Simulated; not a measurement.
# SbRu: what a guessed cell relaxes into, part 2 of 3

Where does this trial cell of SbRu go when cell and atoms are let free?

DFT PBE, scalar-relativistic, plane waves, PAW. The steps go on from the part before.

## Step 3: A loose first relaxation

input.yaml reads:

```yaml
crystal:
  lattice:
    - [3.32141334, 0.0, 0.0]
    - [-1.66070667, 2.87642833, 0.0]
    - [0.0, 0.0, 8.35103942]
  atoms:
    - { symbol: Sb, position: [0.0, 0.0, 0.76516837] }
    - { symbol: Sb, position: [0.0, 0.0, 0.23483163] }
    - { symbol: Ru, position: [0.0, 0.0, 0.0] }
    - { symbol: Ru, position: [0.0, 0.0, 0.5] }
basis:
  ecutwfc: 420
kpoints:
  mp_grid: { grid: [6, 6, 2] }
hamiltonian:
  xc: pbe
scf:
  occupations: { method: gaussian, width: 0.1 }
  lower_state_search: "off"
output:
  forces: true
  stress: true
  eigenvalues: true
relax:
  adjacent_minimum: "off"
  f_tol: 0.04
  max_steps: 70
  cell: { stress_tol: 0.4 }
```

Run with:

```bash
dft run input.yaml --threads 1 --pin off --max-ram 2560MiB --backend cpu --events-out ev --progress --plain --runs-dir out
```

The log of the run:

```text
Warning: RAYON_NUM_THREADS=1 ignored (pool sized by the plan → 1); use --threads N
Engine: dft, x86_64-unknown-linux-gnu
Pseudopotentials: kind: paw
Pseudopotential: Sb, paw, valence charge 15, recommended cutoff 420 eV (normal), Sb.paw
Pseudopotential: Ru, paw, valence charge 16, recommended cutoff 420 eV (normal), Ru.paw
Functional definition: PBE
  parameter kappa = 0.804
  parameter beta = 0.06672455060314922
  exchange = pbe_x(kappa = kappa, mu = beta*pi^2/3)
  correlation = pbe_c(beta = beta)
Crystal: 4 atoms, lattice volume = 79.784 Å³
Basis set: ecut = 420 eV, 1575 PW (Γ), exchange–correlation on 48×48×120 points (8 copies of the dense FFT grid, shifted against one another)
Bands: 38, of which v1, the nominal top of the filled ones, is band 31 counted from 1 (30 counted from 0)
Symmetry: 24 space group operations
Space group: P6/mmm (ITA 191), of the structure as read, at distance tolerance 4.3e-5 Å
k-points: 14 of 72
Non-local potential: Sb, projectors of the file, l = 0: 2, l = 1: 2, l = 2: 2, l = 3: 2
Non-local potential: Ru, projectors of the file, l = 0: 3, l = 1: 2, l = 2: 2, l = 3: 1
PAW form: soft (Blöchl's): semilocal exchange-correlation on the pseudo side does not see the compensation charge
PAW one-centre angular grid: Sb, 590 points (default); XC on 64 Gauss nodes
PAW one-centre angular grid: Ru, 590 points (default); XC on 64 Gauss nodes
Initial density: superposition of atomic densities (neutral atoms: chi_scale 0, normalization atom), corrected by the library's trained network
Initial wavefunctions: pseudopotential atomic-orbital guess
Functional: x = pbe(κ = 0.804, μ = 0.2195149727645171), c = pbe(β = 0.06672455060314922)
SCF iter   1: F=—  HF=-24712.611692 eV  |F-HF|=—  |Δ(HF+E_count)|=         —  Δρ=2.15e-2  dr2=2.89e-1  ethr=1.77e-3  ⟨swp⟩=6.9  Hψ=2326  notcnv=0  defer=2
preconditioner: auto → Resta (q_TF=auto, 2.616 Å⁻¹)  ε∞=10.1  [insulator: Δε(μ)=0.146 eV  Ē_g=7.021 eV  σ=0.100 eV  W_gap=0.69  n_scr=24 (ndim 8)  ℏωp=21.2 eV  f_vac=0.000  D(μ)=2.88/eV (n_scr^D=24)  ε∞_Penn≈10.1]
SCF iter   2: F=—  HF=-24712.577040 eV  |F-HF|=—  |Δ(HF+E_count)|=   3.47e-2  Δρ=8.56e-3  dr2=6.19e-2  ethr=4.65e-4  ⟨swp⟩=1.4  Hψ=653  notcnv=0  defer=2
SCF iter   3: F=—  HF=-24712.567314 eV  |F-HF|=—  |Δ(HF+E_count)|=   9.73e-3  Δρ=1.37e-3  dr2=1.56e-3  ethr=9.99e-5  ⟨swp⟩=2.0  Hψ=603  notcnv=0  defer=2
SCF iter   4: F=—  HF=-24712.567224 eV  |F-HF|=—  |Δ(HF+E_count)|=   9.01e-5  Δρ=6.27e-4  dr2=5.23e-4  ethr=2.51e-6  ⟨swp⟩=2.2  Hψ=901  notcnv=0  defer=2
SCF iter   5: F=—  HF=-24712.567192 eV  |F-HF|=—  |Δ(HF+E_count)|=   3.28e-5  Δρ=1.21e-4  dr2=1.38e-5  ethr=8.44e-7  ⟨swp⟩=1.1  Hψ=511  notcnv=0  defer=2
SCF iter   6: F=—  HF=-24712.567207 eV  |F-HF|=—  |Δ(HF+E_count)|=   1.52e-5  Δρ=3.03e-5  dr2=5.96e-7  ethr=2.22e-8  ⟨swp⟩=2.0  Hψ=838  notcnv=0  defer=2
SCF iter   7: F=-24712.567207 eV  HF=-24712.567207 eV  |F-HF|=1.51e-8  |Δ(HF+E_count)|=   5.28e-8  Δρ=6.49e-6  dr2=3.21e-8  ethr=1.61e-10  ⟨swp⟩=10.6  Hψ=2547  notcnv=0
SCF 1 converged in 7 iterations: F = -24712.567207 eV  dr2 = 3.21e-8
relax step   1: F+E_penalty+E_count = -24712.56720689 eV  Δ(F+E_penalty+E_count) = +0.000e0 eV  max|allowed force component| = 1.510e1 eV/Å  Δτ_max = 0.0000 Å  P = +69.198 GPa  Ω = 79.784 Å³  (7 SCF iters, dr2 threshold 1.00e-7 eV, accepted)
Crystal: 4 atoms, lattice volume = 83.329 Å³
Basis set: ecut = 420 eV, 1685 PW (Γ), exchange–correlation on 48×48×120 points (8 copies of the dense FFT grid, shifted against one another)
Initial density: handed on by an earlier stage of this run
Initial wavefunctions: those handed on with the density
SCF iter   1: F=—  HF=-24718.785950 eV  |F-HF|=—  |Δ(HF+E_count)|=         —  Δρ=6.53e-2  dr2=1.30e1  ethr=3.10e-3  ⟨swp⟩=7.8  Hψ=2395  notcnv=0  defer=1
preconditioner: auto → Kerker (q_TF=auto, 2.597 Å⁻¹)  [metal: Δε(μ)=0.055 eV  Ē_g=6.561 eV  σ=0.100 eV  W_gap=0.29  n_scr=24 (ndim 8)  ℏωp=20.7 eV  f_vac=0.000  D(μ)=5.14/eV (n_scr^D=50)]
SCF iter   2: F=—  HF=-24718.363818 eV  |F-HF|=—  |Δ(HF+E_count)|=   4.22e-1  Δρ=2.88e-2  dr2=3.16e0  ethr=3.10e-3  ⟨swp⟩=1.9  Hψ=691  notcnv=0  defer=11
SCF iter   3: F=—  HF=-24718.290350 eV  |F-HF|=—  |Δ(HF+E_count)|=   7.35e-2  Δρ=2.04e-2  dr2=6.61e-1  ethr=3.10e-3  ⟨swp⟩=1.9  Hψ=537  notcnv=0  defer=11
SCF iter   4: F=—  HF=-24718.298021 eV  |F-HF|=—  |Δ(HF+E_count)|=   7.67e-3  Δρ=2.35e-2  dr2=1.49e0  ethr=1.07e-3  ⟨swp⟩=1.8  Hψ=550  notcnv=0  defer=22
SCF iter   5: F=—  HF=-24718.273867 eV  |F-HF|=—  |Δ(HF+E_count)|=   2.42e-2  Δρ=1.22e-2  dr2=4.16e-1  ethr=1.07e-3  ⟨swp⟩=1.0  Hψ=529  notcnv=0  defer=22
SCF iter   6: F=—  HF=-24718.266628 eV  |F-HF|=—  |Δ(HF+E_count)|=   7.24e-3  Δρ=2.56e-3  dr2=1.90e-2  ethr=6.71e-4  ⟨swp⟩=1.1  Hψ=579  notcnv=0  defer=22
SCF iter   7: F=—  HF=-24718.266337 eV  |F-HF|=—  |Δ(HF+E_count)|=   2.92e-4  Δρ=4.06e-4  dr2=3.67e-4  ethr=3.06e-5  ⟨swp⟩=1.0  Hψ=519  notcnv=0  defer=22
SCF iter   8: F=—  HF=-24718.266300 eV  |F-HF|=—  |Δ(HF+E_count)|=   3.72e-5  Δρ=8.43e-5  dr2=2.65e-5  ethr=5.93e-7  ⟨swp⟩=1.0  Hψ=515  notcnv=0  defer=22
SCF iter   9: F=—  HF=-24718.266299 eV  |F-HF|=—  |Δ(HF+E_count)|=   2.18e-7  Δρ=8.68e-5  dr2=2.37e-5  ethr=4.27e-8  ⟨swp⟩=1.6  Hψ=563  notcnv=0  defer=22
SCF iter  10: F=—  HF=-24718.266299 eV  |F-HF|=—  |Δ(HF+E_count)|=   4.12e-7  Δρ=1.37e-5  dr2=6.03e-7  ethr=3.83e-8  ⟨swp⟩=1.0  Hψ=510  notcnv=0  defer=22
SCF iter  11: F=-24718.266299 eV  HF=-24718.266299 eV  |F-HF|=1.43e-9  |Δ(HF+E_count)|=   1.25e-8  Δρ=1.05e-6  dr2=2.16e-9  ethr=6.45e-10  ⟨swp⟩=10.1  Hψ=1875  notcnv=0
SCF 2 converged in 11 iterations: F = -24718.266299 eV  dr2 = 2.16e-9
relax step   2: F+E_penalty+E_count = -24718.26629903 eV  Δ(F+E_penalty+E_count) = -5.699e0 eV  max|allowed force component| = 1.937e0 eV/Å  Δτ_max = 0.1034 Å  P = +34.730 GPa  Ω = 83.329 Å³  energy of the carried Pulay correction = -2.781e-3 eV  (11 SCF iters, dr2 threshold 4.00e-7 eV, accepted)
Crystal: 4 atoms, lattice volume = 83.838 Å³
Basis set: ecut = 420 eV, 1651 PW (Γ), exchange–correlation on 48×48×120 points (8 copies of the dense FFT grid, shifted against one another)
iter 1 solved again at ethr=1.55e-3 eV; its pass at ethr=3.10e-3 eV (dr2=9.58e-1 eV) is discarded
SCF iter   1: F=—  HF=-24720.755171 eV  |F-HF|=—  |Δ(HF+E_count)|=         —  Δρ=2.28e-2  dr2=9.51e-1  ethr=1.55e-3  ⟨swp⟩=1.3  Hψ=2878  notcnv=0
preconditioner: auto → Kerker (q_TF=auto, 2.594 Å⁻¹)  [metal: Δε(μ)=0.035 eV  Ē_g=6.278 eV  σ=0.100 eV  W_gap=0.19  n_scr=24 (ndim 8)  ℏωp=20.7 eV  f_vac=0.000  D(μ)=7.64/eV (n_scr^D=82)]
SCF iter   2: F=—  HF=-24720.687134 eV  |F-HF|=—  |Δ(HF+E_count)|=   6.80e-2  Δρ=1.01e-2  dr2=2.31e-1  ethr=1.53e-3  ⟨swp⟩=1.2  Hψ=537  notcnv=0
SCF iter   3: F=—  HF=-24720.664112 eV  |F-HF|=—  |Δ(HF+E_count)|=   2.30e-2  Δρ=1.91e-3  dr2=4.55e-3  ethr=3.72e-4  ⟨swp⟩=1.4  Hψ=538  notcnv=0
SCF iter   4: F=—  HF=-24720.663795 eV  |F-HF|=—  |Δ(HF+E_count)|=   3.17e-4  Δρ=5.05e-4  dr2=4.03e-4  ethr=7.34e-6  ⟨swp⟩=2.0  Hψ=729  notcnv=0
SCF iter   5: F=—  HF=-24720.663739 eV  |F-HF|=—  |Δ(HF+E_count)|=   5.57e-5  Δρ=2.02e-4  dr2=1.17e-4  ethr=6.50e-7  ⟨swp⟩=1.6  Hψ=564  notcnv=0
SCF iter   6: F=—  HF=-24720.663626 eV  |F-HF|=—  |Δ(HF+E_count)|=   1.13e-4  Δρ=1.43e-4  dr2=3.60e-5  ethr=1.89e-7  ⟨swp⟩=1.1  Hψ=519  notcnv=0
SCF iter   7: F=—  HF=-24720.663625 eV  |F-HF|=—  |Δ(HF+E_count)|=   1.11e-6  Δρ=2.43e-5  dr2=7.50e-7  ethr=5.81e-8  ⟨swp⟩=1.0  Hψ=516  notcnv=0
SCF iter   8: F=-24720.663624 eV  HF=-24720.663625 eV  |F-HF|=2.30e-7  |Δ(HF+E_count)|=   6.76e-8  Δρ=8.37e-6  dr2=2.51e-7  ethr=6.45e-10  ⟨swp⟩=6.7  Hψ=1976  notcnv=0
SCF 3 converged in 8 iterations: F = -24720.663624 eV  dr2 = 2.51e-7
relax step   3: F+E_penalty+E_count = -24720.66362450 eV  Δ(F+E_penalty+E_count) = -2.397e0 eV  max|allowed force component| = 6.841e-1 eV/Å  Δτ_max = 0.0119 Å  P = +18.178 GPa  Ω = 83.838 Å³  energy of the carried Pulay correction = -3.170e-3 eV  (8 SCF iters, dr2 threshold 4.00e-7 eV, accepted)
[... from here on, the SCF cycles and remarks between the steps are left out ...]
relax step   4: F+E_penalty+E_count = -24721.92735018 eV  Δ(F+E_penalty+E_count) = -1.264e0 eV  max|allowed force component| = 1.986e-1 eV/Å  Δτ_max = 0.0066 Å  P = +7.592 GPa  Ω = 82.933 Å³  energy of the carried Pulay correction = -2.476e-3 eV  (7 SCF iters, dr2 threshold 4.00e-7 eV, accepted)
relax step   5: F+E_penalty+E_count = -24722.38433170 eV  Δ(F+E_penalty+E_count) = -4.570e-1 eV  max|allowed force component| = 2.675e-2 eV/Å  Δτ_max = 0.0038 Å  P = +0.241 GPa  Ω = 82.576 Å³  energy of the carried Pulay correction = -2.200e-3 eV  (6 SCF iters, dr2 threshold 4.00e-7 eV, accepted)
relax step   6: F+E_penalty+E_count = -24722.38349429 eV  Δ(F+E_penalty+E_count) = +8.374e-4 eV  max|allowed force component| = 2.613e-3 eV/Å  Δτ_max = 0.0009 Å  P = +3.534 GPa  Ω = 79.178 Å³  energy of the carried Pulay correction = +4.876e-4 eV  (6 SCF iters, dr2 threshold 4.00e-7 eV, rejected (line search))
relax step   7: F+E_penalty+E_count = -24722.40388614 eV  Δ(F+E_penalty+E_count) = -1.955e-2 eV  max|allowed force component| = 8.562e-3 eV/Å  Δτ_max = 0.0006 Å  P = +0.198 GPa  Ω = 81.502 Å³  energy of the carried Pulay correction = -1.363e-3 eV  (7 SCF iters, accepted)
relax step   8: F+E_penalty+E_count = -24722.40412883 eV  Δ(F+E_penalty+E_count) = -2.427e-4 eV  max|allowed force component| = 8.692e-4 eV/Å  Δτ_max = 0.0003 Å  P = +0.020 GPa  Ω = 81.512 Å³  energy of the carried Pulay correction = -1.371e-3 eV  (6 SCF iters, dr2 threshold 4.00e-7 eV, accepted)
relax step   9: F+E_penalty+E_count = -24722.47854494 eV  Δ(F+E_penalty+E_count) = -7.442e-2 eV  max|allowed force component| = 8.818e-4 eV/Å  Δτ_max = 0.0000 Å  P = +1.390 GPa  Ω = 81.512 Å³  stress off target by 3.96e0 GPa  SCF on the basis re-selected at this cell (its energy is not comparable with the rows above)  (6 SCF iters)
relax step  10: F+E_penalty+E_count = -24722.49006949 eV  Δ(F+E_penalty+E_count) = -1.152e-2 eV  max|allowed force component| = 9.415e-4 eV/Å  Δτ_max = 0.0001 Å  P = +0.139 GPa  Ω = 81.871 Å³  energy of the carried Pulay correction = -1.330e-4 eV  (6 SCF iters, dr2 threshold 4.00e-7 eV, accepted)
relax step  11: F+E_penalty+E_count = -24722.49461359 eV  Δ(F+E_penalty+E_count) = -4.544e-3 eV  max|allowed force component| = 7.306e-4 eV/Å  Δτ_max = 0.0000 Å  P = -0.519 GPa  Ω = 81.546 Å³  energy of the carried Pulay correction = -1.612e-5 eV  (6 SCF iters, dr2 threshold 4.00e-7 eV, accepted)
relax step  12: F+E_penalty+E_count = -24722.49527328 eV  Δ(F+E_penalty+E_count) = -6.597e-4 eV  max|allowed force component| = 7.354e-5 eV/Å  Δτ_max = 0.0000 Å  P = +0.113 GPa  Ω = 81.248 Å³  energy of the carried Pulay correction = +9.097e-5 eV  (6 SCF iters, dr2 threshold 4.00e-7 eV, accepted)
iter 1 solved again at ethr=9.69e-8 eV; its pass at ethr=3.10e-3 eV (dr2=6.01e-5 eV) is discarded
SCF iter   1: F=—  HF=-24722.495148 eV  |F-HF|=—  |Δ(HF+E_count)|=         —  Δρ=3.89e-5  dr2=1.77e-7  ethr=9.69e-8  ⟨swp⟩=3.1  Hψ=3617  notcnv=0
preconditioner: auto → Kerker (q_TF=auto, 2.608 Å⁻¹)  [metal: Δε(μ)=0.074 eV  Ē_g=6.047 eV  σ=0.100 eV  W_gap=0.40  n_scr=26 (ndim 8)  ℏωp=21.0 eV  f_vac=0.000  D(μ)=8.95/eV (n_scr^D=122)]
SCF iter   2: F=—  HF=-24722.495187 eV  |F-HF|=—  |Δ(HF+E_count)|=   3.90e-5  Δρ=1.90e-5  dr2=3.52e-8  ethr=2.85e-10  ⟨swp⟩=2.1  Hψ=914  notcnv=0
SCF iter   3: F=—  HF=-24722.495188 eV  |F-HF|=—  |Δ(HF+E_count)|=   1.55e-7  Δρ=3.95e-6  dr2=2.73e-9  ethr=5.67e-11  ⟨swp⟩=2.1  Hψ=711  notcnv=0
iter 4 did not close the SCF: its close was put off for the readings that it lacked (scf_convergence_deferred on its scf_iter line)
SCF iter   4: F=-24722.495188 eV  HF=-24722.495188 eV  |F-HF|=3.64e-12  |Δ(HF+E_count)|=   6.20e-9  Δρ=3.89e-7  dr2=4.91e-11  ethr=4.40e-12  ⟨swp⟩=2.0  Hψ=699  notcnv=0
iter 5 did not close the SCF: its close was put off for the readings that it lacked (scf_convergence_deferred on its scf_iter line)
SCF iter   5: F=-24722.495188 eV  HF=-24722.495188 eV  |F-HF|=7.28e-12  |Δ(HF+E_count)|=  2.55e-11  Δρ=8.49e-8  dr2=7.38e-12  ethr=1.00e-12  ⟨swp⟩=1.0  Hψ=532  notcnv=0
iter 6 did not close the SCF: its close was put off for the readings that it lacked (scf_convergence_deferred on its scf_iter line)
SCF iter   6: F=-24722.495188 eV  HF=-24722.495188 eV  |F-HF|=3.64e-12  |Δ(HF+E_count)|=  1.09e-11  Δρ=3.07e-8  dr2=4.84e-13  ethr=1.00e-12  ⟨swp⟩=1.0  Hψ=532  notcnv=0
iter 7 did not close the SCF: its close was put off for the readings that it lacked (scf_convergence_deferred on its scf_iter line)
SCF iter   7: F=-24722.495188 eV  HF=-24722.495188 eV  |F-HF|=0.00e0  |Δ(HF+E_count)|=  3.64e-12  Δρ=5.98e-9  dr2=2.22e-14  ethr=1.00e-12  ⟨swp⟩=1.0  Hψ=532  notcnv=0
SCF iter   8: F=-24722.495188 eV  HF=-24722.495188 eV  |F-HF|=1.09e-11  |Δ(HF+E_count)|=  3.64e-12  Δρ=1.98e-9  dr2=4.51e-15  ethr=1.00e-12  ⟨swp⟩=1.7  Hψ=1151  notcnv=0
SCF 13 converged in 8 iterations: F = -24722.495188 eV  dr2 = 4.51e-15
relax step  13: F+E_penalty+E_count = -24722.49518766 eV  Δ(F+E_penalty+E_count) = +8.563e-5 eV  max|allowed force component| = 7.370e-5 eV/Å  Δτ_max = 0.0000 Å  P = +0.114 GPa  Ω = 81.248 Å³  stress off target by 3.14e-1 GPa  SCF on the basis re-selected at this cell (its energy is not comparable with the rows above)  (8 SCF iters)
basis re-selected at this cell: Δ(F+E_penalty+E_count) = +8.563e-5 eV, ΔP = +0.001 GPa vs the last step (what re-selecting the basis moved, of the pressure what is left beyond the Pulay correction that the steps carried, after the strain that the cell walked since its last selection, with what the two solves' SCF thresholds leave and, on support functions, any second-order correction that the steps lacked; it is no measure of the basis error at this ecutwfc). This SCF's stress stands 3.14e-1 GPa from its target on what of the cell is left free (relax.cell.stress_tol is 4.00e-1 GPa) and its largest allowed force component is 7.37e-5 eV/Å (relax.f_tol is 4.00e-2 eV/Å): within both
SCF converged after 8 iterations
Free energy (F): -24722.495188 eV
Harris-Foulkes:  -24722.495188 eV  (|F-HF|=1.09e-11)
Internal energy: -24722.450450 eV  (E = F + TS)
E sigma→0 (E₀):  -24722.472819 eV
Entropy (-TS):   -0.044738 eV (-11.184 meV/atom)
Fermi energy:    15.111787 eV
--- Per-component energies (eV) ---
  E_band       = -524.372228
  E_kinetic    = 1445.434630
  E_local      = -5949.933692  (includes V_loc(G=0)·N_el)
  E_nonlocal   = 1418.613604
  E_hartree    = 2334.228147
  E_xc         = -656.104377
  E_vxc        = -668.374111  (∫ρ·V_xc dr)
  E_paw        = -16076.355306  (= ΣΔE_a)
  E_vpaw       = -1438.568596  (= ΣTr[D̂ρ^β])
  E_aug_tail   = -0.000358  (compensation charges beyond the density's cutoff)
  E_ewald      = -7238.333097
  E_smearing   = -0.044738  (= −TS)
  E_closure    = 0.000000  (closes the sum)
  Σ components = -24722.495188   (vs F -24722.495188, Δ=0.00e0)
--- Forces (eV/Å), atoms counted from 1 ---
  atom   1  Sb    -0.00000000     0.00000000    -0.00007370
  atom   2  Sb    -0.00000000     0.00000000     0.00007370
  atom   3  Ru     0.00000000    -0.00000000     0.00000000
  atom   4  Ru     0.00000000     0.00000000     0.00000000
  max |Σ_I F_I| component: 3.37e-29 eV/Å
--- Stress (GPa, compression-positive) ---
        0.014520       0.000000       0.000000
        0.000000       0.014520       0.000000
        0.000000       0.000000       0.313704
  P = ⅓ Tr σ = 0.1142 GPa (1.142 kbar)
--- Band table (eV; the first three rows and the last of 14) ---
  k-point 0: bands = ["-56.7604", "-56.7602", "-26.8462", "-26.8367", "-26.6241", "-26.6241", "-26.6238", "-26.6238", "-14.3196", "-14.3196", "-14.3196", "-14.3196", "-14.1995", "-14.1714", "-14.0337", "-14.0337", "-14.0321", "-14.0321", "1.8801", "2.2575", "8.6189", "10.9697", "11.5202", "11.8348", "14.1845", "14.1845", "14.1849", "14.1849", "15.0824", "15.0824", "15.2826", "15.2826", "15.3829", "20.4486", "22.0232", "22.4989", "22.4989", "23.3885"]
  k-point 1: bands = ["-56.7603", "-56.7603", "-26.8415", "-26.8415", "-26.6240", "-26.6240", "-26.6240", "-26.6240", "-14.3196", "-14.3196", "-14.3196", "-14.3196", "-14.1854", "-14.1854", "-14.0329", "-14.0329", "-14.0329", "-14.0329", "2.0570", "2.0570", "9.5302", "9.5302", "11.8071", "11.8071", "14.1847", "14.1847", "14.1847", "14.1847", "15.1797", "15.1797", "15.1797", "15.1797", "17.3681", "17.3681", "22.9208", "22.9208", "22.9208", "22.9208"]
  k-point 2: bands = ["-56.7542", "-56.7540", "-26.8383", "-26.8289", "-26.6833", "-26.6831", "-26.6386", "-26.6384", "-14.3296", "-14.3292", "-14.2689", "-14.2689", "-14.1653", "-14.1371", "-14.0584", "-14.0566", "-14.0396", "-14.0380", "2.5003", "2.8716", "9.2016", "11.3588", "12.1295", "12.2835", "13.8519", "13.8916", "14.2773", "14.6618", "14.6682", "14.9072", "15.0593", "15.1566", "15.4304", "18.8551", "18.9472", "20.9134", "21.7239", "21.8730"]
  k-point 13: bands = ["-56.7326", "-56.7326", "-26.8060", "-26.8060", "-26.7889", "-26.7889", "-26.7889", "-26.7889", "-14.2219", "-14.2219", "-14.2219", "-14.2219", "-14.1006", "-14.1006", "-14.1006", "-14.1006", "-14.0464", "-14.0464", "7.6751", "7.6751", "10.8312", "10.8312", "10.8312", "10.8312", "13.1238", "13.1238", "13.6239", "13.6239", "13.6239", "13.6239", "14.6242", "14.6242", "14.6242", "14.6242", "18.1836", "18.1837", "21.0173", "21.0174"]
--- Relaxed structure (11 steps of the walk, 10 accepted, 2 SCFs on fresh bases) ---
  F+E_penalty+E_count = -24722.49518766 eV   max|allowed force component| = 7.370e-5 eV/Å   (the final SCF, on the basis selected at the relaxed cell)
  cell:  # Å, volume = 81.2479 Å³
    - [3.0225293424324775, -7.537872730950925e-34, 0.0]
    - [-1.5112646712162388, 2.6175871942304005, 0.0]
    - [0.0, 0.0, 10.269286747281848]
  atoms:
    - { symbol: Sb, position: [1.0963385082561096e-36, 3.0513621341656318e-37, 0.7500004941150119] }
    - { symbol: Sb, position: [-1.8365450014349724e-36, 4.794997639403476e-37, 0.24999950588498818] }
    - { symbol: Ru, position: [1.2023806394187795e-37, -7.410450897259051e-37, 5.193136413122114e-20] }
    - { symbol: Ru, position: [6.19968429236985e-37, -4.359088763100552e-38, 0.49999999999999994] }
```

It took 19 s on 1 thread of INTEL XEON PLATINUM 8581C at 2.30GHz (Emerald Rapids), shared host; peak memory 0.45 GiB.

Step by step:

| step | E - E(step 1) (eV/cell) | largest force component (eV/Å) | pressure (GPa) | volume (Å³) |
| --- | --- | --- | --- | --- |
| 1 | 0.0000 | 15.1026 | 69.20 | 79.78 |
| 2 | -5.6991 | 1.9371 | 34.73 | 83.33 |
| 3 | -8.0964 | 0.6841 | 18.18 | 83.84 |
| 4 | -9.3601 | 0.1986 | 7.59 | 82.93 |
| 5 | -9.8171 | 0.0267 | 0.24 | 82.58 |
| 6 | -9.8163 | 0.0026 | 3.53 | 79.18 |
| 7 | -9.8367 | 0.0086 | 0.20 | 81.50 |
| 8 | -9.8369 | 0.0009 | 0.02 | 81.51 |
| 9 | -9.9113 | 0.0009 | 1.39 | 81.51 |
| 10 | -9.9229 | 0.0009 | 0.14 | 81.87 |
| 11 | -9.9274 | 0.0007 | -0.52 | 81.55 |
| 12 | -9.9281 | 0.0001 | 0.11 | 81.25 |
| 13 | -9.9280 | 0.0001 | 0.11 | 81.25 |

Step 1 is the start. Steps 9, 13 each repeat the geometry before them on a plane-wave basis chosen anew, so the energy can jump there without any move. Step 6 was tried and not accepted.

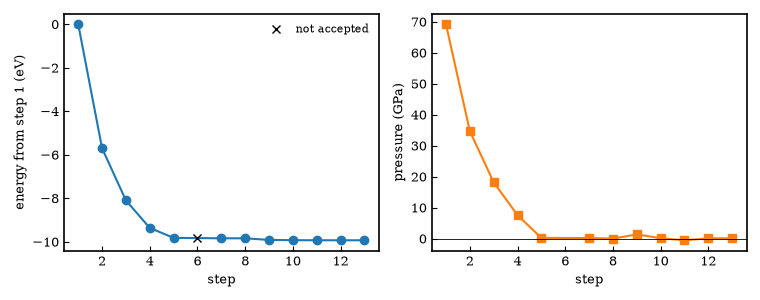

Energy and pressure along the relaxation.

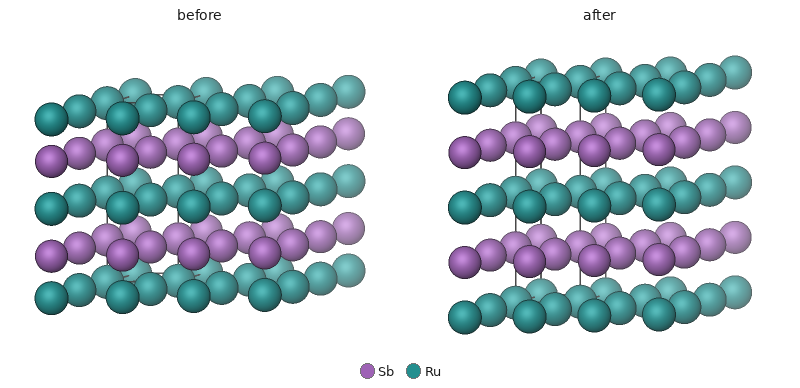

The structure before (left) and after (right) the relaxation, drawn at the same scale.

|  | before | after | change |
| --- | --- | --- | --- |
| a (Å) | 3.321 | 3.023 | -9.0 % |
| b (Å) | 3.321 | 3.023 | -9.0 % |
| c (Å) | 8.351 | 10.269 | +23.0 % |
| volume (Å³/atom) | 19.95 | 20.31 | +1.8 % |
| shortest distance (Å) | 1.961 | 2.567 | +30.9 % |
| space group (0.01 Å) | P6/mmm | P6/mmm | same |

The run keeps the 24 symmetry operations of the start, so it could not have lowered the symmetry.

(Part 2 of 3 ends here.)
